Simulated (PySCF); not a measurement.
## What a change does: excited-state calculation on C₂H₉GeN

System: C₂H₉GeN, SMILES C[NH][GeH2][CH3].
Method of run 1: TDDFT PBE0/def2-SVP, vertical, gas phase, core orbitals frozen in the response (PySCF 2.14.0).

The geometry comes from this level: PBE0-D3(BJ)/def2-SVP. Text and figures count atoms from 1; the logs count them from 0 in places.

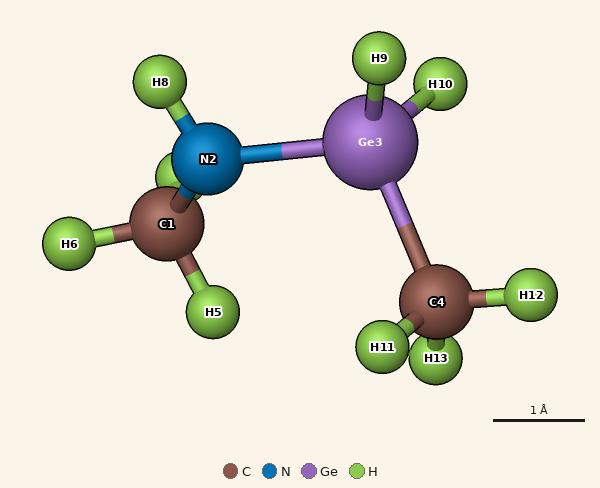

**Figure 1.** The structure (ball-and-stick view, seen at a tilt; atoms are numbered from 1 in the order of the input). Sticks mark near contacts.

**Input, run 1**
```
{"job": {"kind": "uv", "xc": "PBE0", "basis": "def2-SVP"}, "charge": 0, "multiplicity": 1}
C      1.633897     0.682442     0.344242
N      0.870265    -0.503332     0.652050
Ge    -0.687341    -0.867380    -0.255564
C     -1.986574     0.514211     0.187202
H      0.973774     1.565369     0.336664
H      2.393886     0.873154     1.121577
H      2.160142     0.666125    -0.633429
H      1.460910    -1.319264     0.780507
H     -1.138688    -2.258002     0.234018
H     -0.491352    -0.912760    -1.797695
H     -2.063185     0.613413     1.279412
H     -2.975944     0.259980    -0.219917
H     -1.682433     1.483987    -0.233524
```

The first line tells a small driver script what to run in PySCF; the rest is the geometry in Å.

Launched with:
```bash
OMP_NUM_THREADS=1 python <driver script> task.json out
```

Hardware: 1 CPU thread, shared host.

**Output (run 1)**
```
coarse grid: 45144 points
cycle   1  E = -2212.5402717047  dE = -5.601e-01  |g| = 5.305e-01  |ddm| = 3.359e+00
cycle   2  E = -2212.5006769429  dE =  3.959e-02  |g| = 6.845e-01  |ddm| = 1.069e+00
cycle   3  E = -2212.5922838006  dE = -9.161e-02  |g| = 7.135e-02  |ddm| = 6.737e-01
cycle   4  E = -2212.5932980674  dE = -1.014e-03  |g| = 2.512e-02  |ddm| = 8.485e-02
cycle   5  E = -2212.5934292305  dE = -1.312e-04  |g| = 3.758e-03  |ddm| = 2.605e-02
cycle   6  E = -2212.5934329819  dE = -3.751e-06  |g| = 1.172e-03  |ddm| = 4.932e-03
final grid: 94800 points
cycle   7  E = -2212.5934109824  dE =  9.168e-08  |g| = 1.315e-03  |ddm| = 2.142e-03
cycle   8  E = -2212.5934107986  dE =  1.838e-07  |g| = 1.540e-03  |ddm| = 2.457e-03
cycle   9  E = -2212.5934113743  dE = -5.758e-07  |g| = 7.399e-05  |ddm| = 1.382e-03
cycle  10  E = -2212.5934113752  dE = -8.354e-10  |g| = 7.722e-06  |ddm| = 5.154e-05
converged SCF energy = -2212.5934113752

Static polarisability (au): isotropic 56.754, principal 51.184 56.277 62.800

Singlet excitations
state   eV       nm        f      main configurations
  1   6.1893    200.3   0.01013   H->L 0.97
  2   6.7173    184.6   0.03144   H->L+1 0.95
  3   7.5425    164.4   0.01734   H->L+2 0.51, H->L+3 0.41
  4   7.8037    158.9   0.00657   H->L+2 0.42, H->L+3 0.39, H->L+5 0.12
  5   8.0106    154.8   0.06195   H->L+4 0.90
  6   8.1481    152.2   0.06805   H->L+5 0.71, H->L+3 0.18
  7   8.6749    142.9   0.01068   H->L+6 0.89
  8   8.8330    140.4   0.01291   H-1->L 0.91
  9   9.0005    137.8   0.01994   H-2->L 0.81, H-2->L+1 0.10
 10   9.0797    136.6   0.02667   H->L+7 0.73, H-1->L+1 0.15

Triplet excitations (Tamm-Dancoff, eV): 5.7054 6.5127 7.2271 7.2898
```

Run 2 used a changed input.

**The two runs side by side**

```csv
quantity,run 1,run 2
outcome,converged,converged
total energy (hartree),−2212.593411,−2212.657081
HOMO (eV),−6.30,−6.17
LUMO (eV),1.42,1.30
dipole moment (D),0.43,0.43
lowest excitation (eV),6.19,6.03
SCF iterations,10,10
strongest computed line (eV),8.15,9.28
basis functions,119,92
wall time (shared host),12 s,8.9 s
```

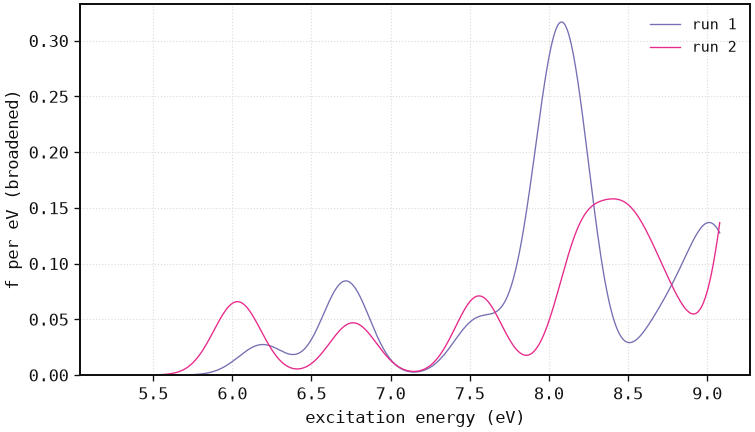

**Figure 2.** Absorption of the two runs from their computed states, each broadened by a Gaussian of 0.35 eV full width; the range ends where the shorter list of states ends.

Which change of the input explains these differences?

The change (lines with − go, lines with + come):
```diff
-"basis": "def2-SVP"
+"basis": "6-31G*"
```

The total energy of run 2 is 40.0 kcal/mol lower, which measures the change of settings and not a stability. The HOMO goes from −6.30 to −6.17 eV. The LUMO goes from 1.42 to 1.30 eV. The lowest excitation goes from 6.19 to 6.03 eV. The strongest computed line goes from 8.15 to 9.28 eV (the strongest in each run, whichever transition that is). The number of SCF iterations is the same. The basis functions go from 119 to 92.

**Output (run 2)**
```
coarse grid: 45144 points
cycle   1  E = -2212.5991048959  dE = -5.265e-01  |g| = 5.579e-01  |ddm| = 3.065e+00
cycle   2  E = -2212.5563166721  dE =  4.279e-02  |g| = 7.181e-01  |ddm| = 1.014e+00
cycle   3  E = -2212.6559199221  dE = -9.960e-02  |g| = 7.184e-02  |ddm| = 6.331e-01
cycle   4  E = -2212.6569567120  dE = -1.037e-03  |g| = 2.459e-02  |ddm| = 7.802e-02
cycle   5  E = -2212.6570849434  dE = -1.282e-04  |g| = 3.649e-03  |ddm| = 2.386e-02
cycle   6  E = -2212.6570886408  dE = -3.697e-06  |g| = 9.074e-04  |ddm| = 4.659e-03
final grid: 94800 points
cycle   7  E = -2212.6570811631  dE =  3.203e-08  |g| = 9.715e-04  |ddm| = 1.548e-03
cycle   8  E = -2212.6570810695  dE =  9.365e-08  |g| = 1.120e-03  |ddm| = 1.647e-03
cycle   9  E = -2212.6570813773  dE = -3.078e-07  |g| = 6.100e-05  |ddm| = 9.366e-04
cycle  10  E = -2212.6570813778  dE = -5.798e-10  |g| = 6.412e-06  |ddm| = 3.896e-05
converged SCF energy = -2212.6570813778

Static polarisability (au): isotropic 54.032, principal 48.277 53.276 60.542

Singlet excitations
state   eV       nm        f      main configurations
  1   6.0319    205.5   0.02452   H->L 0.93
  2   6.7623    183.3   0.01746   H->L+1 0.94
  3   7.5582    164.0   0.02644   H->L+2 0.95
  4   8.1953    151.3   0.04074   H->L+3 0.77, H->L+4 0.17
  5   8.4109    147.4   0.01851   H->L+4 0.77, H->L+3 0.17
  6   8.4905    146.0   0.02382   H->L+5 0.91
  7   8.6537    143.3   0.02005   H-1->L 0.92
  8   8.8257    140.5   0.01129   H-2->L 0.96
  9   9.2324    134.3   0.01341   H->L+6 0.77, H->L+7 0.08
 10   9.2801    133.6   0.09947   H-1->L+1 0.85

Triplet excitations (Tamm-Dancoff, eV): 5.5334 6.5692 7.2943 7.6512
```

For both runs: Spin–orbit coupling is left out, which matters for the heavy atoms.

Hardware used for the timed runs behind this: one thread of Arm Neoverse V2. The machines were shared with other jobs.
